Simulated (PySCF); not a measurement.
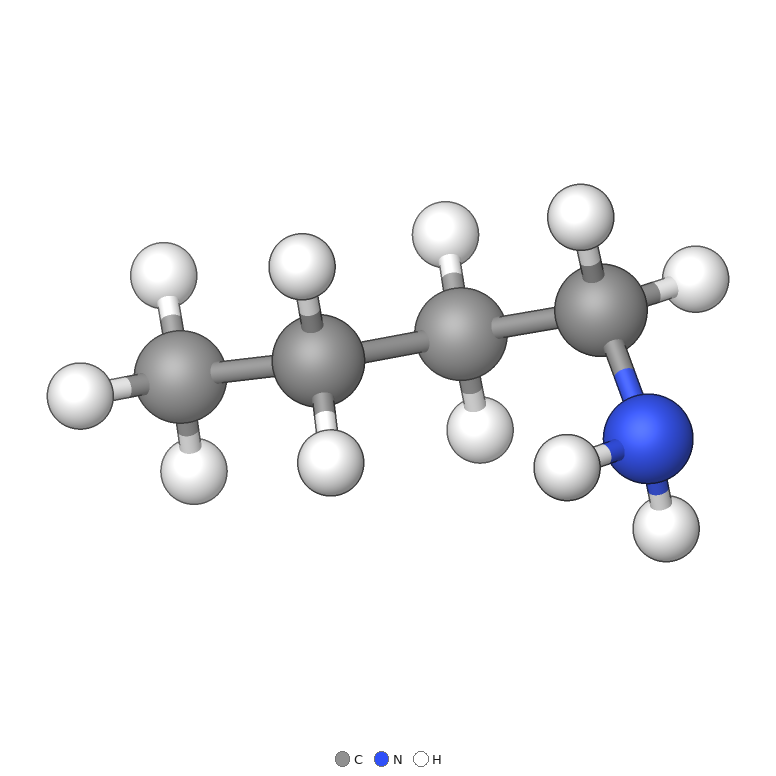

Ball-and-stick drawing of a structure. Every bond is drawn as one stick, whatever its order.

Computed geometry: GFN2-xTB optimisation. No frequency run is at hand to confirm it as a minimum.

Identify the structure.

Formula C4H11N. SMILES: `CCCCN`. It has no ring. Among its groups: primary amine. Coordination: 4 C tetrahedral; 1 N trigonal pyramidal.

The parts below concern this one geometry. Atoms keep their numbers from picture to picture.

## Shape

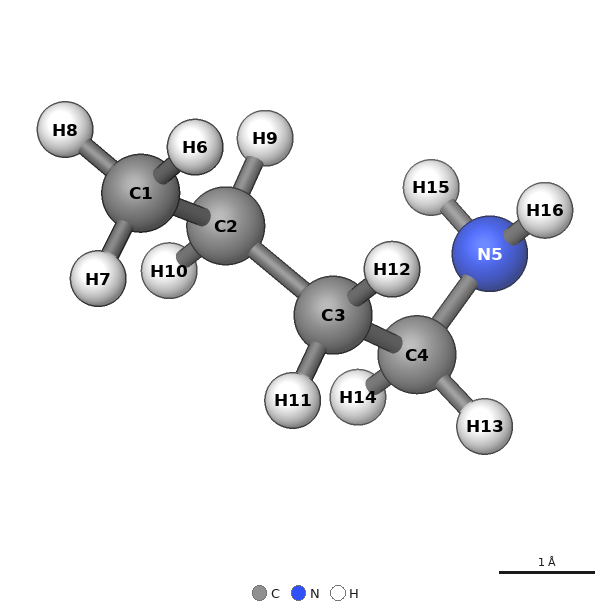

Atoms carry their numbers in the input. No frequency run is at hand to confirm it as a minimum.

Estimate the angles C1–C2–H9, C1–C2–H10, C2–C1–H6, C2–C3–C4, C2–C3–H11, C3–C2–H9, C3–C2–H10, C3–C4–H14, C4–N5–H15, C4–N5–H16, N5–C4–H13, N5–C4–H14.

| angle | degrees |
| --- | --- |
| C1–C2–H9 | 108.9 |
| C1–C2–H10 | 109.5 |
| C2–C1–H6 | 110.6 |
| C2–C3–C4 | 113.0 |
| C2–C3–H11 | 109.1 |
| C3–C2–H9 | 109.8 |
| C3–C2–H10 | 109.1 |
| C3–C4–H14 | 109.4 |
| C4–N5–H15 | 110.4 |
| C4–N5–H16 | 110.1 |
| N5–C4–H13 | 107.1 |
| N5–C4–H14 | 107.5 |

## Electronic properties

No frequency run is at hand to confirm it as a minimum. Properties computed with B3LYP/pcJ-1, gas phase (PySCF 2.14.0).

Question: What is the dipole moment?

Answer: 1.34 D.

Question: Estimate the HOMO–LUMO gap.

Answer: 7.52 eV.

Question: What is the HOMO energy (Kohn–Sham orbital)?

Answer: −6.38 eV.

## Quadrupole coupling

No frequency run is at hand to confirm it as a minimum. Electric field gradients from the ground-state density, B3LYP/pcJ-1 (PySCF 2.14.0), non-relativistic apart from any core potentials.

Give the largest field-gradient component, the quadrupole coupling constant and the asymmetry for 14N at N5 (Q = 20.44 mb).

| atom | V_zz (a.u.) | e²qQ/h (MHz) | η |
| --- | --- | --- | --- |
| N5 | −1.157 | −5.56 | 0.09 |

## Spin–spin coupling

No frequency run is at hand to confirm it as a minimum. Properties computed with B3LYP/pcJ-1 indirect spin-spin coupling, non-relativistic, gas phase (PySCF 2.14.0). Isotopes: 13C, 1H, 15N.

Give the spin–spin coupling constants of these pairs, with the number of bonds between them: C4/N5, N5/H15, N5/H16, N5/H14, N5/H13, N5/H11, N5/H12.

| pair | bonds apart | J (Hz) |
| --- | --- | --- |
| C4, N5 | 1 | −3.8 |
| N5, H15 | 1 | −66.4 |
| N5, H16 | 1 | −66.3 |
| N5, H14 | 2 | −2.8 |
| N5, H13 | 2 | −3.2 |
| N5, H11 | 3 | −1.9 |
| N5, H12 | 3 | −1.0 |

Time and hardware: the B3LYP/pcJ-1 indirect spin-spin coupling run behind this (16 atoms in its input) took 76 s of wall time on one thread (processor not recorded).
